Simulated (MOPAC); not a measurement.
## Geometry relaxation of MoH2O4 (part 1 of 4)

The run: geometry relaxation of MoH2O4, SMILES [O]=[Mo](=[O])([OH])[OH]. Method and program: AM1, closed shell (MOPAC 23.2.5).

The geometry comes from this level: PBE0-D4/def2-TZVP.

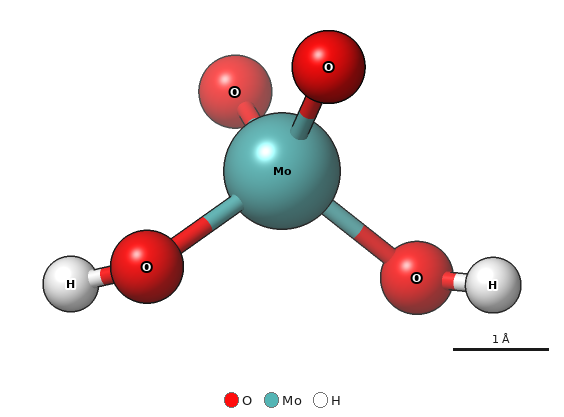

The structure as given in the input (ball-and-stick view, seen on its broad side). Sticks mark near contacts.

### Input (calc.mop)
```
AM1 GNORM=0.02 BFGS DISP CYCLES=400 AUX(PRECISION=6) T=10M THREADS=1
H2MoO4 charge 0

O 0.052590 1 -1.899690 1 -0.237080 1
Mo 0.095070 1 -0.287340 1 0.216430 1
O 0.633380 1 -0.173900 1 1.799000 1
O -1.628350 1 0.423020 1 0.074620 1
O 1.271080 1 0.657000 1 -0.888140 1
H -2.030050 1 0.970480 1 0.754330 1
H 1.606280 1 0.310450 1 -1.719170 1
```

Run on 1 thread of Arm Neoverse N1, 98 GiB of memory available, shared host.

Command:
```bash
mopac calc.mop
```

### Output
```
MOPAC v23.2.5
AM1 CALCULATION RESULTS

 *  AM1        - The AM1 Hamiltonian to be used
 *  BFGS       - USE THE BFGS GEOMETRY OPTIMIZER
 *  THREADS=1  - MULTI-THREADING NOT USED
 *  CYCLES=    - DO A MAXIMUM OF 400 STEPS
 *  GNORM      - EXIT WHEN GRADIENT NORM DROPS BELOW 0.020
 *  AUX        - OUTPUT AUXILIARY INFORMATION
 *  DISP       - PRINT DISPERSION AND HYDROGEN BOND ENERGIES
AM1 GNORM=0.02 BFGS DISP CYCLES=400 AUX(PRECISION=6) T=10M THREADS=1
 H2MoO4 charge 0

   ATOM   CHEMICAL          X               Y               Z
  NUMBER   SYMBOL      (ANGSTROMS)     (ANGSTROMS)     (ANGSTROMS)

     1       O          0.05259000  *  -1.89969000  *  -0.23708000  *
     2      Mo          0.09507000  *  -0.28734000  *   0.21643000  *
     3       O          0.63338000  *  -0.17390000  *   1.79900000  *
     4       O         -1.62835000  *   0.42302000  *   0.07462000  *
     5       O          1.27108000  *   0.65700000  *  -0.88814000  *
     6       H         -2.03005000  *   0.97048000  *   0.75433000  *
     7       H          1.60628000  *   0.31045000  *  -1.71917000  *

          CARTESIAN COORDINATES

    NO.       ATOM           X           Y           Z

     1         O          0.0526     -1.8997     -0.2371
     2        Mo          0.0951     -0.2873      0.2164
     3         O          0.6334     -0.1739      1.7990
     4         O         -1.6284      0.4230      0.0746
     5         O          1.2711      0.6570     -0.8881
     6         H         -2.0301      0.9705      0.7543
     7         H          1.6063      0.3105     -1.7192

           Empirical Formula: H2 O4 Mo  =     7 atoms

      MOLECULAR POINT GROUP   :   C2

      RHF CALCULATION, NO. OF DOUBLY OCCUPIED LEVELS = 16

          Geometry optimization using BFGS
 CYCLE:     1 TIME:   0.008 TIME LEFT: 10.00M  GRAD.:    40.233 HEAT: -202.1436
 CYCLE:     2 TIME:   0.000 TIME LEFT: 10.00M  GRAD.:    68.799 HEAT: -202.7453
 CYCLE:     3 TIME:   0.008 TIME LEFT: 10.00M  GRAD.:    34.374 HEAT: -203.3469
 CYCLE:     4 TIME:   0.000 TIME LEFT: 10.00M  GRAD.:    17.251 HEAT: -203.7083
 CYCLE:     5 TIME:   0.008 TIME LEFT: 10.00M  GRAD.:     8.291 HEAT: -203.8078
 CYCLE:     6 TIME:   0.000 TIME LEFT: 10.00M  GRAD.:    13.024 HEAT: -203.9181
 CYCLE:     7 TIME:   0.000 TIME LEFT: 10.00M  GRAD.:     6.063 HEAT: -204.0164
 CYCLE:     8 TIME:   0.008 TIME LEFT: 10.00M  GRAD.:     4.258 HEAT: -204.0589
 CYCLE:     9 TIME:   0.000 TIME LEFT: 10.00M  GRAD.:     5.925 HEAT: -204.0954
 CYCLE:    10 TIME:   0.008 TIME LEFT: 10.00M  GRAD.:     5.207 HEAT: -204.1441
[... 119 lines of further cycles ...]
 CYCLE:   130 TIME:   0.008 TIME LEFT:  9.99M  GRAD.:     0.082 HEAT: -204.6843
 CYCLE:   131 TIME:   0.000 TIME LEFT:  9.99M  GRAD.:     0.074 HEAT: -204.6843
 CYCLE:   132 TIME:   0.000 TIME LEFT:  9.99M  GRAD.:     0.083 HEAT: -204.6843
 CYCLE:   133 TIME:   0.008 TIME LEFT:  9.99M  GRAD.:     0.093 HEAT: -204.6843
 CYCLE:   134 TIME:   0.008 TIME LEFT:  9.99M  GRAD.:     0.085 HEAT: -204.6843
 CYCLE:   135 TIME:   0.000 TIME LEFT:  9.99M  GRAD.:     0.096 HEAT: -204.6843
 CYCLE:   136 TIME:   0.008 TIME LEFT:  9.99M  GRAD.:     0.100 HEAT: -204.6843
 CYCLE:   137 TIME:   0.000 TIME LEFT:  9.99M  GRAD.:     0.101 HEAT: -204.6843
 CYCLE:   138 TIME:   0.008 TIME LEFT:  9.99M  GRAD.:     0.101 HEAT: -204.6843
 CYCLE:   139 TIME:   0.008 TIME LEFT:  9.99M  GRAD.:     0.102 HEAT: -204.6843

                    NO POINT LOWER IN ENERGY THAN THE STARTING POINT
                    COULD BE FOUND IN THE LINE MINIMIZATION
 CYCLE:   140 TIME:   0.008 TIME LEFT:  9.99M  GRAD.:     0.102 HEAT: -204.6843
 CYCLE:   141 TIME:   0.008 TIME LEFT:  9.99M  GRAD.:     0.096 HEAT: -204.6843
 CYCLE:   142 TIME:   0.000 TIME LEFT:  9.99M  GRAD.:     0.086 HEAT: -204.6843
 CYCLE:   143 TIME:   0.008 TIME LEFT:  9.99M  GRAD.:     0.119 HEAT: -204.6843
 CYCLE:   144 TIME:   0.000 TIME LEFT:  9.99M  GRAD.:     0.115 HEAT: -204.6843
 CYCLE:   145 TIME:   0.008 TIME LEFT:  9.99M  GRAD.:     0.112 HEAT: -204.6843
 CYCLE:   146 TIME:   0.000 TIME LEFT:  9.99M  GRAD.:     0.089 HEAT: -204.6843
 CYCLE:   147 TIME:   0.008 TIME LEFT:  9.99M  GRAD.:     0.097 HEAT: -204.6843
 CYCLE:   148 TIME:   0.000 TIME LEFT:  9.99M  GRAD.:     0.089 HEAT: -204.6843
 CYCLE:   149 TIME:   0.008 TIME LEFT:  9.99M  GRAD.:     0.071 HEAT: -204.6843
 CYCLE:   150 TIME:   0.000 TIME LEFT:  9.99M  GRAD.:     0.074 HEAT: -204.6843
 CYCLE:   151 TIME:   0.008 TIME LEFT:  9.99M  GRAD.:     0.070 HEAT: -204.6843
 CYCLE:   152 TIME:   0.008 TIME LEFT:  9.99M  GRAD.:     0.072 HEAT: -204.6843
 CYCLE:   153 TIME:   0.000 TIME LEFT:  9.99M  GRAD.:     0.058 HEAT: -204.6843
 CYCLE:   154 TIME:   0.008 TIME LEFT:  9.99M  GRAD.:     0.067 HEAT: -204.6843
 CYCLE:   155 TIME:   0.000 TIME LEFT:  9.99M  GRAD.:     0.060 HEAT: -204.6843
 CYCLE:   156 TIME:   0.008 TIME LEFT:  9.99M  GRAD.:     0.062 HEAT: -204.6843
 CYCLE:   157 TIME:   0.008 TIME LEFT:  9.99M  GRAD.:     0.066 HEAT: -204.6843
 CYCLE:   158 TIME:   0.000 TIME LEFT:  9.99M  GRAD.:     0.080 HEAT: -204.6843
 CYCLE:   159 TIME:   0.008 TIME LEFT:  9.99M  GRAD.:     0.081 HEAT: -204.6843
 CYCLE:   160 TIME:   0.000 TIME LEFT:  9.99M  GRAD.:     0.073 HEAT: -204.6843
 CYCLE:   161 TIME:   0.008 TIME LEFT:  9.99M  GRAD.:     0.080 HEAT: -204.6843
 CYCLE:   162 TIME:   0.000 TIME LEFT:  9.99M  GRAD.:     0.073 HEAT: -204.6843
 CYCLE:   163 TIME:   0.008 TIME LEFT:  9.99M  GRAD.:     0.072 HEAT: -204.6843
 CYCLE:   164 TIME:   0.000 TIME LEFT:  9.99M  GRAD.:     0.072 HEAT: -204.6843
 CYCLE:   165 TIME:   0.008 TIME LEFT:  9.99M  GRAD.:     0.069 HEAT: -204.6843
 CYCLE:   166 TIME:   0.000 TIME LEFT:  9.99M  GRAD.:     0.068 HEAT: -204.6843
 CYCLE:   167 TIME:   0.000 TIME LEFT:  9.99M  GRAD.:     0.067 HEAT: -204.6843
 CYCLE:   168 TIME:   0.008 TIME LEFT:  9.99M  GRAD.:     0.065 HEAT: -204.6843
 CYCLE:   169 TIME:   0.000 TIME LEFT:  9.99M  GRAD.:     0.061 HEAT: -204.6843
 CYCLE:   170 TIME:   0.000 TIME LEFT:  9.99M  GRAD.:     0.057 HEAT: -204.6843
 CYCLE:   171 TIME:   0.008 TIME LEFT:  9.99M  GRAD.:     0.058 HEAT: -204.6843
 CYCLE:   172 TIME:   0.008 TIME LEFT:  9.99M  GRAD.:     0.056 HEAT: -204.6843
 CYCLE:   173 TIME:   0.000 TIME LEFT:  9.99M  GRAD.:     0.055 HEAT: -204.6843
 CYCLE:   174 TIME:   0.000 TIME LEFT:  9.99M  GRAD.:     0.055 HEAT: -204.6843
 CYCLE:   175 TIME:   0.000 TIME LEFT:  9.99M  GRAD.:     0.055 HEAT: -204.6843
 CYCLE:   176 TIME:   0.008 TIME LEFT:  9.99M  GRAD.:     0.056 HEAT: -204.6843
 CYCLE:   177 TIME:   0.008 TIME LEFT:  9.99M  GRAD.:     0.062 HEAT: -204.6843
 CYCLE:   178 TIME:   0.000 TIME LEFT:  9.99M  GRAD.:     0.064 HEAT: -204.6843
 CYCLE:   179 TIME:   0.008 TIME LEFT:  9.99M  GRAD.:     0.062 HEAT: -204.6843
 CYCLE:   180 TIME:   0.008 TIME LEFT:  9.99M  GRAD.:     0.062 HEAT: -204.6843
 CYCLE:   181 TIME:   0.000 TIME LEFT:  9.99M  GRAD.:     0.063 HEAT: -204.6843
 CYCLE:   182 TIME:   0.008 TIME LEFT:  9.99M  GRAD.:     0.062 HEAT: -204.6843
 CYCLE:   183 TIME:   0.000 TIME LEFT:  9.99M  GRAD.:     0.064 HEAT: -204.6843
 CYCLE:   184 TIME:   0.008 TIME LEFT:  9.99M  GRAD.:     0.078 HEAT: -204.6843
 CYCLE:   185 TIME:   0.008 TIME LEFT:  9.99M  GRAD.:     0.082 HEAT: -204.6843
 CYCLE:   186 TIME:   0.000 TIME LEFT:  9.99M  GRAD.:     0.088 HEAT: -204.6843
 CYCLE:   187 TIME:   0.008 TIME LEFT:  9.99M  GRAD.:     0.088 HEAT: -204.6843
 CYCLE:   188 TIME:   0.000 TIME LEFT:  9.99M  GRAD.:     0.085 HEAT: -204.6843
 CYCLE:   189 TIME:   0.008 TIME LEFT:  9.99M  GRAD.:     0.073 HEAT: -204.6843
 CYCLE:   190 TIME:   0.000 TIME LEFT:  9.99M  GRAD.:     0.074 HEAT: -204.6843
 CYCLE:   191 TIME:   0.008 TIME LEFT:  9.99M  GRAD.:     0.074 HEAT: -204.6843
 CYCLE:   192 TIME:   0.000 TIME LEFT:  9.99M  GRAD.:     0.088 HEAT: -204.6843
 CYCLE:   193 TIME:   0.008 TIME LEFT:  9.99M  GRAD.:     0.087 HEAT: -204.6843
 CYCLE:   194 TIME:   0.000 TIME LEFT:  9.99M  GRAD.:     0.069 HEAT: -204.6843
 CYCLE:   195 TIME:   0.008 TIME LEFT:  9.99M  GRAD.:     0.069 HEAT: -204.6843
 CYCLE:   196 TIME:   0.000 TIME LEFT:  9.99M  GRAD.:     0.069 HEAT: -204.6843
 CYCLE:   197 TIME:   0.008 TIME LEFT:  9.99M  GRAD.:     0.069 HEAT: -204.6843
 CYCLE:   198 TIME:   0.008 TIME LEFT:  9.99M  GRAD.:     0.069 HEAT: -204.6843
 CYCLE:   199 TIME:   0.000 TIME LEFT:  9.99M  GRAD.:     0.069 HEAT: -204.6843
 CYCLE:   200 TIME:   0.000 TIME LEFT:  9.99M  GRAD.:     0.069 HEAT: -204.6843
 CYCLE:   201 TIME:   0.008 TIME LEFT:  9.99M  GRAD.:     0.071 HEAT: -204.6843
 CYCLE:   202 TIME:   0.008 TIME LEFT:  9.99M  GRAD.:     0.071 HEAT: -204.6843
 CYCLE:   203 TIME:   0.000 TIME LEFT:  9.99M  GRAD.:     0.073 HEAT: -204.6843
 CYCLE:   204 TIME:   0.008 TIME LEFT:  9.99M  GRAD.:     0.074 HEAT: -204.6843
 CYCLE:   205 TIME:   0.008 TIME LEFT:  9.99M  GRAD.:     0.075 HEAT: -204.6843
 CYCLE:   206 TIME:   0.000 TIME LEFT:  9.99M  GRAD.:     0.075 HEAT: -204.6843
 CYCLE:   207 TIME:   0.008 TIME LEFT:  9.99M  GRAD.:     0.076 HEAT: -204.6843
 CYCLE:   208 TIME:   0.000 TIME LEFT:  9.99M  GRAD.:     0.076 HEAT: -204.6843
 CYCLE:   209 TIME:   0.008 TIME LEFT:  9.99M  GRAD.:     0.075 HEAT: -204.6843
 CYCLE:   210 TIME:   0.008 TIME LEFT:  9.99M  GRAD.:     0.076 HEAT: -204.6843
 CYCLE:   211 TIME:   0.008 TIME LEFT:  9.99M  GRAD.:     0.076 HEAT: -204.6843
 CYCLE:   212 TIME:   0.000 TIME LEFT:  9.99M  GRAD.:     0.072 HEAT: -204.6843

 HEAT OF FORMATION IS ESSENTIALLY STATIONARY

 -------------------------------------------------------------------------------
 AM1 GNORM=0.02 BFGS DISP CYCLES=400 AUX(PRECISION=6) T=10M THREADS=1
 H2MoO4 charge 0

     PETERS TEST WAS SATISFIED IN BFGS OPTIMIZATION
     SCF FIELD WAS ACHIEVED

                              AM1 CALCULATION

          FINAL HEAT OF FORMATION =       -204.68434 KCAL/MOL =    -856.39927 KJ/MOL

          TOTAL ENERGY            =     -34713.63974 KCAL/MOL = ELECTRONIC ENERGY + CORE-CORE REPULSION
          ENERGY OF ATOMS         =      34508.95540 KCAL/MOL
                              SUM =       -204.68434 KCAL/MOL
          DISPERSION ENERGY       =          0.00000 KCAL/MOL
                              SUM =       -204.68434 KCAL/MOL = FINAL HEAT OF FORMATION

          TOTAL ENERGY            =      -1505.32589 EV
          ELECTRONIC ENERGY       =      -3910.59434 EV
          CORE-CORE REPULSION     =       2405.26845 EV
          COSMO AREA              =        108.70 SQUARE ANGSTROMS
          COSMO VOLUME            =         96.82 CUBIC ANGSTROMS

          GRADIENT NORM           =          0.07366          =       0.02784 PER ATOM
          IONIZATION POTENTIAL    =         12.616410 EV
          HOMO LUMO ENERGIES (EV) =        -12.616 -0.560
          NO. OF FILLED LEVELS    =         16
          MOLECULAR WEIGHT        =        161.9534         POINT GROUP:  C2

          MOLECULAR DIMENSIONS (Angstroms)

            Atom       Atom       Distance
            H     7    H     6     4.71396
            O     4    O     3     2.60560
            O     1    O     5     2.55312

          SCF CALCULATIONS        =        495

          WALL-CLOCK TIME         =      0.898 SECONDS
          COMPUTATION TIME        =      0.889 SECONDS

   ATOM   CHEMICAL          X               Y               Z
  NUMBER   SYMBOL      (ANGSTROMS)     (ANGSTROMS)     (ANGSTROMS)

     1       O         -0.03560450  *  -1.74985864  *  -0.26262512  *
     2      Mo          0.05976292  *  -0.13505197  *   0.07916723  *
     3       O          0.65681012  *  -0.13802981  *   1.62095862  *
     4       O         -1.66445162  *   0.56321540  *   0.05324104  *
     5       O          1.31172568  *   0.68818489  *  -1.02353232  *
     6       H         -2.10177667  *   0.65224561  *   0.91280868  *
     7       H          1.89912192  *   0.09742930  *  -1.51750037  *

                             CARTESIAN COORDINATES

   1    O       -0.035604498    -1.749858645    -0.262625115
   2   Mo        0.059762916    -0.135051973     0.079167226
   3    O        0.656810118    -0.138029808     1.620958623
   4    O       -1.664451617     0.563215404     0.053241038
   5    O        1.311725677     0.688184893    -1.023532317
   6    H       -2.101776668     0.652245615     0.912808676
   7    H        1.899121915     0.097429299    -1.517500368

           Empirical Formula: H2 O4 Mo  =     7 atoms

      MOLECULAR POINT GROUP   :   C2

                  EIGENVALUES
 -37.87297 -37.52228 -36.37837 -36.17391 -19.88194 -19.34307 -17.16775 -17.06599
 -16.71690 -16.12925 -15.20823 -14.70305 -13.72750 -13.33659 -13.28186 -12.61641
  -0.55972  -0.14245   0.52142   1.11646   2.38850   2.77243   4.63948   4.96576
  17.00508  17.52135  17.58715

              NET ATOMIC CHARGES AND DIPOLE CONTRIBUTIONS

  ATOM NO.   TYPE          CHARGE      No. of ELECS.   s-Pop       p-Pop       d-Pop
    1          O          -0.480613        6.4806     1.89365     4.58696
    2         Mo           1.528002        4.4720     0.58300     0.32981     3.55920
    3          O          -0.480480        6.4805     1.89366     4.58682
    4          O          -0.551398        6.5514     1.83510     4.71630
    5          O          -0.551255        6.5513     1.83512     4.71614
    6          H           0.267908        0.7321     0.73209
    7          H           0.267835        0.7322     0.73216
 DIPOLE           X         Y         Z       TOTAL
 POINT-CHG.    -0.321     1.018    -0.762     1.311
 HYBRID        -0.041     0.123    -0.095     0.160
 SUM           -0.362     1.140    -0.857     1.472

          ATOMIC ORBITAL ELECTRON POPULATIONS

     Atom    s        px        py        pz      x^2-y^2     xz        z^2       yz        xy
    1  O   1.89365   1.56113   1.42633   1.59951
    2 Mo   0.58300   0.12724   0.09860   0.10396   0.70531   0.71135   0.73994   0.70478   0.69782
    3  O   1.89366   1.52243   1.65332   1.41108
    4  O   1.83510   1.52033   1.82772   1.36825
    5  O   1.83512   1.58406   1.47746   1.65462
    6  H   0.73209
    7  H   0.73216

 *                    *
 * JOB ENDED NORMALLY *
 *                    *

 TOTAL JOB TIME:             0.90 SECONDS

 == MOPAC DONE ==
```

### Trajectory as extended XYZ (Å, eV, eV/Å), 109 of the 212 frames kept, from step=0 to step=211
```
7
Properties=species:S:1:pos:R:3:forces:R:3 step=0 energy=-8.76578
O     0.0615   -1.8853   -0.2237   -0.0599   0.5230   0.4751
Mo    0.0868   -0.2790    0.2082    0.0532   0.1166  -0.8987
O     0.6055   -0.1870    1.7744    0.2062  -0.2705   0.0746
O    -1.6194    0.4135    0.0651   -0.6105   0.1502   0.0655
O     1.2619    0.6665   -0.8785    0.2597   0.0055  -0.1509
H    -2.0155    0.9787    0.7635    0.5304  -0.4365  -0.2235
H     1.5931    0.3002   -1.7275   -0.3791  -0.0882   0.6578
7
Properties=species:S:1:pos:R:3:forces:R:3 step=2 energy=-8.81795
O     0.0470   -1.8683   -0.1949   -0.0325   0.0420   0.0016
Mo    0.0917   -0.2589    0.1878   -0.1612  -0.1074   0.2346
O     0.6618   -0.2185    1.7420   -0.0118   0.0122  -0.1252
O    -1.6299    0.4153    0.0644    0.0273  -0.5194  -0.7093
O     1.2719    0.6711   -0.8808    0.2525   0.5046   0.2280
H    -1.9693    0.9636    0.7594   -0.1742   0.4108   0.7196
H     1.5602    0.2940   -1.7114    0.0998  -0.3428  -0.3493
7
Properties=species:S:1:pos:R:3:forces:R:3 step=4 energy=-8.83794
O     0.0426   -1.8648   -0.1917    0.0255   0.1059  -0.0577
Mo    0.0919   -0.2535    0.1850   -0.0485  -0.0281  -0.1037
O     0.6650   -0.2215    1.7350   -0.0043   0.0676   0.0842
O    -1.6336    0.4094    0.0528   -0.2039   0.0115   0.0227
O     1.2800    0.6939   -0.8796    0.1400   0.0004  -0.0461
H    -1.9663    0.9683    0.7708    0.0829  -0.0799   0.0599
H     1.5572    0.2830   -1.7115    0.0083  -0.0775   0.0407
7
Properties=species:S:1:pos:R:3:forces:R:3 step=6 energy=-8.84699
O     0.0563   -1.8494   -0.2035    0.0009  -0.0135  -0.0560
Mo    0.0908   -0.2400    0.1735   -0.1224   0.0451   0.0915
O     0.6263   -0.2020    1.7385    0.0167   0.0459  -0.0538
O    -1.6473    0.4052    0.0465   -0.0324   0.0351   0.0822
O     1.2996    0.6948   -0.8807    0.0652   0.0221   0.0167
H    -1.9416    0.9617    0.7854   -0.0134  -0.0793  -0.0179
H     1.5578    0.2637   -1.7066    0.0855  -0.0553  -0.0627
7
Properties=species:S:1:pos:R:3:forces:R:3 step=8 energy=-8.85042
O     0.0655   -1.8373   -0.2187   -0.0149   0.0423   0.0560
Mo    0.0854   -0.2291    0.1691    0.0993  -0.0271  -0.1193
O     0.6296   -0.1775    1.7299    0.0066  -0.0327  -0.0046
O    -1.6563    0.4040    0.0480   -0.0364   0.0595   0.0587
O     1.3143    0.6874   -0.8811    0.0142  -0.0138  -0.0921
H    -1.9403    0.9529    0.7953   -0.0836  -0.0308   0.0036
H     1.5778    0.2477   -1.7058    0.0149   0.0026   0.0977
7
Properties=species:S:1:pos:R:3:forces:R:3 step=10 energy=-8.85418
O     0.0611   -1.8269   -0.2215   -0.0035  -0.0360   0.0227
Mo    0.0858   -0.2181    0.1577   -0.0334   0.0393   0.0010
O     0.6514   -0.1683    1.7102   -0.0246  -0.0377   0.0340
O    -1.6639    0.4072    0.0554    0.0584   0.0226  -0.0306
O     1.3287    0.6833   -0.8865   -0.0028   0.0540  -0.1165
H    -1.9669    0.9411    0.8037   -0.0251  -0.0222   0.0514
H     1.6059    0.2335   -1.6994    0.0310  -0.0200   0.0379
7
Properties=species:S:1:pos:R:3:forces:R:3 step=12 energy=-8.85667
O     0.0536   -1.8172   -0.2195   -0.0115   0.0381  -0.0249
Mo    0.0840   -0.2049    0.1466    0.0089  -0.0112   0.0723
O     0.6356   -0.1697    1.7044    0.0106   0.0228  -0.0080
O    -1.6686    0.4130    0.0592    0.0120   0.0686  -0.0696
O     1.3398    0.6904   -0.8983   -0.1164  -0.0337  -0.0256
H    -1.9939    0.9249    0.8154    0.0657  -0.0800   0.0119
H     1.6409    0.2176   -1.6891    0.0308  -0.0046   0.0439
7
Properties=species:S:1:pos:R:3:forces:R:3 step=14 energy=-8.86219
O     0.0333   -1.8021   -0.2217    0.0116  -0.0048  -0.0021
Mo    0.0811   -0.1919    0.1475    0.0758  -0.0522  -0.1136
O     0.6267   -0.1676    1.7086    0.0189   0.0419  -0.0294
O    -1.6693    0.4276    0.0485    0.0230   0.0915   0.0119
O     1.3287    0.6923   -0.9178   -0.0730  -0.0110   0.0352
H    -1.9970    0.8923    0.8335   -0.0150  -0.0421   0.0025
H     1.6922    0.1990   -1.6693   -0.0411  -0.0234   0.0955
7
Properties=species:S:1:pos:R:3:forces:R:3 step=16 energy=-8.87099
O     0.0112   -1.7734   -0.2282    0.0254  -0.1154  -0.0472
Mo    0.0733   -0.1581    0.1112   -0.0139   0.1131  -0.0893
O     0.6467   -0.1305    1.6607    0.0316   0.0322   0.0769
O    -1.6692    0.4851    0.0395   -0.1538   0.1541   0.3158
O     1.3136    0.7036   -0.9795    0.0461  -0.1625  -0.0681
H    -2.0556    0.7827    0.8870    0.1587  -0.1302  -0.3087
H     1.8156    0.1329   -1.5870   -0.0941   0.1087   0.1206
```
